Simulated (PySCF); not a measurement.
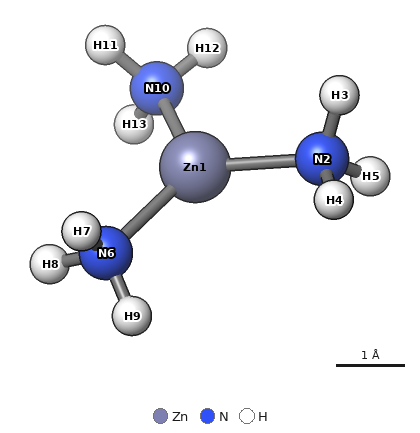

The structure (ball-and-stick view, seen at a tilt; atoms are numbered from 1 in the order of the input). Sticks mark near contacts. Bond lengths as drawn: H–N 1.03 Å and N–Zn 2.01 to 2.02 Å.

# Run report: ZnN3H9 (charge +2), spin–spin coupling calculation

The run: spin–spin coupling calculation of ZnN3H9, charge +2. Method and program: B3LYP/pcJ-1 Zn:pcSseg-1 indirect spin-spin coupling, non-relativistic, gas phase (PySCF 2.14.0).

The geometry comes from this level: PBE0-D3(BJ)/def2-SVPD. Figures and captions count atoms from 1; the log counts them from 0 in places.

### The input
```
{"job": {"kind": "j", "xc": "B3LYP", "basis": "pcJ-1"}, "charge": 2, "multiplicity": 1, "parts": [{"atoms": "0-0", "charge": 2, "multiplicity": 1}, {"atoms": "1-4", "charge": 0, "multiplicity": 1}, {"atoms": "5-8", "charge": 0, "multiplicity": 1}, {"atoms": "9-12", "charge": 0, "multiplicity": 1}]}
Zn     0.559542     0.593406     0.096335
N     -1.014782     1.706046    -0.485500
H     -0.936063     2.694868    -0.223013
H     -1.166305     1.709759    -1.499502
H     -1.904986     1.392710    -0.082563
N      1.638360    -0.432764    -1.260313
H      2.260281     0.163735    -1.817845
H      2.250286    -1.146134    -0.850440
H      1.065412    -0.935098    -1.947386
N      1.072627     0.512674     2.043632
H      2.014521     0.873840     2.231904
H      0.452826     1.046696     2.661562
H      1.072325    -0.440394     2.423996
```

The first line tells a small driver script what to run in PySCF; the rest is the geometry in Å.

Machine: 1 CPU thread, shared host.

Launched with:
```bash
OMP_NUM_THREADS=1 python <driver script> task.json out
```

### The program's output
```
coarse grid: 45048 points
cycle   1  E = -1948.3549519805  dE =  2.119e-01  |g| = 9.996e-01  |ddm| = 2.701e+00
cycle   2  E = -1948.2006250443  dE =  1.543e-01  |g| = 1.814e+00  |ddm| = 9.918e-01
cycle   3  E = -1948.4399540040  dE = -2.393e-01  |g| = 5.152e-02  |ddm| = 5.493e-01
cycle   4  E = -1948.4400331330  dE = -7.913e-05  |g| = 4.682e-02  |ddm| = 6.027e-02
cycle   5  E = -1948.4404449706  dE = -4.118e-04  |g| = 9.994e-03  |ddm| = 2.336e-02
cycle   6  E = -1948.4404544848  dE = -9.514e-06  |g| = 7.579e-04  |ddm| = 5.286e-03
final grid: 94368 points
cycle   7  E = -1948.4404415109  dE =  6.810e-08  |g| = 1.486e-03  |ddm| = 1.190e-03
cycle   8  E = -1948.4404410892  dE =  4.218e-07  |g| = 3.023e-03  |ddm| = 1.377e-03
cycle   9  E = -1948.4404416733  dE = -5.841e-07  |g| = 8.892e-05  |ddm| = 7.859e-04
cycle  10  E = -1948.4404416748  dE = -1.502e-09  |g| = 2.159e-05  |ddm| = 7.653e-05
cycle  11  E = -1948.4404416749  dE = -9.777e-11  |g| = 6.236e-07  |ddm| = 1.128e-05
converged SCF energy = -1948.4404416749

Indirect spin-spin couplings (Hz)
  i      j    bonds     total        FC       PSO       DSO        SD
  1 N    2 H    1    -72.641   -70.110    -2.150    -0.300    -0.080
  1 N    3 H    1    -73.078   -70.560    -2.136    -0.300    -0.082
  1 N    4 H    1    -72.516   -69.982    -2.153    -0.301    -0.080
  1 N    5 N    2      2.258     2.280    -0.020    -0.017     0.015
  1 N    6 H    3      0.292     0.229    -0.066     0.118     0.011
  1 N    7 H    3     -0.871    -0.931    -0.175     0.260    -0.025
  1 N    8 H    3      0.361     0.307    -0.024     0.062     0.015
  1 N    9 N    2      2.279     2.301    -0.020    -0.017     0.015
  1 N   10 H    3     -0.217    -0.285    -0.134     0.204    -0.002
  1 N   11 H    3      0.321     0.276    -0.001     0.024     0.023
  1 N   12 H    3     -0.271    -0.339    -0.139     0.211    -0.004
  2 H    3 H    2    -15.107   -15.552     4.078    -3.633         -
  2 H    4 H    2    -15.403   -15.852     4.073    -3.624         -
  2 H    5 N    3     -0.287    -0.355    -0.140     0.212    -0.004
  2 H    6 H    4     -0.238     0.092     0.835    -1.165         -
  2 H    7 H    4     -0.558     0.000     1.780    -2.338         -
  2 H    8 H    4     -0.387    -0.013     1.346    -1.720         -
  2 H    9 N    3      0.357     0.299    -0.039     0.082     0.014
  2 H   10 H    4     -0.236     0.045     0.703    -0.983         -
  2 H   12 H    4     -0.424    -0.018     1.448    -1.854         -
  3 H    4 H    2    -15.108   -15.554     4.081    -3.635         -
  3 H    5 N    3      0.319     0.273    -0.000     0.025     0.022
  3 H    7 H    4     -0.433    -0.075     1.428    -1.786         -
  3 H    9 N    3     -0.931    -0.989    -0.178     0.263    -0.028
  3 H   10 H    4     -0.480     0.061     1.682    -2.222         -
  3 H   11 H    4     -0.441    -0.080     1.458    -1.819         -
  3 H   12 H    4     -0.498     0.053     1.724    -2.275         -
  4 H    5 N    3     -0.206    -0.274    -0.133     0.205    -0.003
  4 H    6 H    4     -0.482    -0.033     1.556    -2.005         -
  4 H    7 H    4     -0.412     0.114     1.590    -2.115         -
  4 H    8 H    4     -0.252     0.014     0.693    -0.959         -
  4 H    9 N    3      0.348     0.289    -0.046     0.091     0.013
  4 H   10 H    4     -0.427    -0.015     1.457    -1.869         -
  4 H   12 H    4     -0.250     0.052     0.777    -1.079         -
  5 N    6 H    1    -72.267   -69.728    -2.160    -0.300    -0.079
  5 N    7 H    1    -73.019   -70.499    -2.139    -0.300    -0.081
  5 N    8 H    1    -72.637   -70.109    -2.149    -0.300    -0.079
  5 N    9 N    2      2.304     2.328    -0.020    -0.016     0.013
  5 N   10 H    3      0.350     0.291    -0.045     0.087     0.016
  5 N   11 H    3     -0.946    -1.003    -0.178     0.262    -0.028
  5 N   12 H    3      0.355     0.299    -0.039     0.082     0.013
  6 H    7 H    2    -15.252   -15.698     4.070    -3.623         -
  6 H    8 H    2    -15.427   -15.875     4.063    -3.615         -
  6 H    9 N    3     -0.010    -0.077    -0.114     0.177     0.004
  6 H   10 H    4     -0.158     0.075     0.460    -0.693         -
  6 H   11 H    4     -0.523    -0.007     1.653    -2.169         -
  6 H   12 H    4     -0.346     0.024     1.279    -1.648         -
  7 H    8 H    2    -15.058   -15.501     4.074    -3.631         -
  7 H    9 N    3      0.328     0.282    -0.003     0.026     0.023
  7 H   11 H    4     -0.442    -0.082     1.453    -1.813         -
  8 H    9 N    3     -0.509    -0.574    -0.155     0.231    -0.011
  9 N   10 H    1    -72.458   -69.923    -2.156    -0.300    -0.079
  9 N   11 H    1    -73.160   -70.644    -2.135    -0.299    -0.082
  9 N   12 H    1    -72.337   -69.798    -2.160    -0.300    -0.079

== part 2 alone, relaxed ==
coarse grid: 2928 points
cycle   1  E = -56.5233188342  dE = -8.514e-02  |g| = 4.106e-01  |ddm| = 1.172e+00
cycle   2  E = -56.4944792250  dE =  2.884e-02  |g| = 5.613e-01  |ddm| = 5.523e-01
cycle   3  E = -56.5591404338  dE = -6.466e-02  |g| = 1.979e-02  |ddm| = 3.135e-01
cycle   4  E = -56.5592053250  dE = -6.489e-05  |g| = 3.578e-03  |ddm| = 1.460e-02
cycle   5  E = -56.5592074695  dE = -2.144e-06  |g| = 1.773e-04  |ddm| = 1.954e-03
final grid: 27112 points
cycle   6  E = -56.5632993687  dE = -1.145e-05  |g| = 4.378e-03  |ddm| = 5.226e-03
cycle   7  E = -56.5632957512  dE =  3.618e-06  |g| = 6.212e-03  |ddm| = 5.439e-03
cycle   8  E = -56.5633032134  dE = -7.462e-06  |g| = 7.537e-05  |ddm| = 3.128e-03
cycle   9  E = -56.5633032144  dE = -9.573e-10  |g| = 9.684e-06  |ddm| = 3.955e-05
converged SCF energy = -56.5633032144

Indirect spin-spin couplings (Hz)
  i      j    bonds     total        FC       PSO       DSO        SD
  0 N    1 H    1    -61.868   -58.410    -3.159    -0.075    -0.225
  0 N    2 H    1    -61.868   -58.409    -3.159    -0.075    -0.225
  0 N    3 H    1    -61.868   -58.409    -3.159    -0.075    -0.225
  1 H    2 H    2     -9.976   -10.926     5.704    -5.228     0.474
  1 H    3 H    2     -9.976   -10.925     5.704    -5.228     0.474
  2 H    3 H    2     -9.977   -10.926     5.704    -5.228     0.474

== part 3 alone, relaxed ==
coarse grid: 2928 points
cycle   1  E = -56.5233188342  dE = -8.514e-02  |g| = 4.106e-01  |ddm| = 1.172e+00
cycle   2  E = -56.4944792250  dE =  2.884e-02  |g| = 5.613e-01  |ddm| = 5.523e-01
cycle   3  E = -56.5591404338  dE = -6.466e-02  |g| = 1.979e-02  |ddm| = 3.135e-01
cycle   4  E = -56.5592053250  dE = -6.489e-05  |g| = 3.578e-03  |ddm| = 1.460e-02
cycle   5  E = -56.5592074695  dE = -2.144e-06  |g| = 1.773e-04  |ddm| = 1.954e-03
final grid: 27112 points
cycle   6  E = -56.5632993687  dE = -1.145e-05  |g| = 4.378e-03  |ddm| = 5.226e-03
cycle   7  E = -56.5632957512  dE =  3.618e-06  |g| = 6.212e-03  |ddm| = 5.439e-03
cycle   8  E = -56.5633032134  dE = -7.462e-06  |g| = 7.537e-05  |ddm| = 3.128e-03
cycle   9  E = -56.5633032144  dE = -9.573e-10  |g| = 9.684e-06  |ddm| = 3.955e-05
converged SCF energy = -56.5633032144

Indirect spin-spin couplings (Hz)
  i      j    bonds     total        FC       PSO       DSO        SD
  0 N    1 H    1    -61.868   -58.409    -3.159    -0.075    -0.225
  0 N    2 H    1    -61.868   -58.409    -3.159    -0.075    -0.225
  0 N    3 H    1    -61.858   -58.400    -3.159    -0.075    -0.225
  1 H    2 H    2     -9.976   -10.926     5.704    -5.228     0.474
  1 H    3 H    2     -9.970   -10.919     5.704    -5.228     0.474
  2 H    3 H    2     -9.970   -10.919     5.704    -5.228     0.474

== part 4 alone, relaxed ==
coarse grid: 2928 points
cycle   1  E = -56.5233188342  dE = -8.514e-02  |g| = 4.106e-01  |ddm| = 1.172e+00
cycle   2  E = -56.4944792250  dE =  2.884e-02  |g| = 5.613e-01  |ddm| = 5.523e-01
cycle   3  E = -56.5591404338  dE = -6.466e-02  |g| = 1.979e-02  |ddm| = 3.135e-01
cycle   4  E = -56.5592053250  dE = -6.489e-05  |g| = 3.578e-03  |ddm| = 1.460e-02
cycle   5  E = -56.5592074695  dE = -2.144e-06  |g| = 1.773e-04  |ddm| = 1.954e-03
final grid: 27112 points
cycle   6  E = -56.5632993687  dE = -1.145e-05  |g| = 4.378e-03  |ddm| = 5.226e-03
cycle   7  E = -56.5632957512  dE =  3.618e-06  |g| = 6.212e-03  |ddm| = 5.439e-03
cycle   8  E = -56.5633032134  dE = -7.462e-06  |g| = 7.537e-05  |ddm| = 3.128e-03
cycle   9  E = -56.5633032144  dE = -9.573e-10  |g| = 9.684e-06  |ddm| = 3.955e-05
converged SCF energy = -56.5633032144

Indirect spin-spin couplings (Hz)
  i      j    bonds     total        FC       PSO       DSO        SD
  0 N    1 H    1    -61.867   -58.408    -3.159    -0.075    -0.225
  0 N    2 H    1    -61.867   -58.408    -3.159    -0.075    -0.225
  0 N    3 H    1    -61.867   -58.408    -3.159    -0.075    -0.225
```

### Results in brief

- outcome: converged
- total energy: −1948.440442 hartree
- HOMO: −19.57 eV
- LUMO: −10.24 eV
- wall time: 36 s
- peak memory: 0.99 GiB

Hardware: one thread of Arm Neoverse V2. The machine was shared with other jobs.
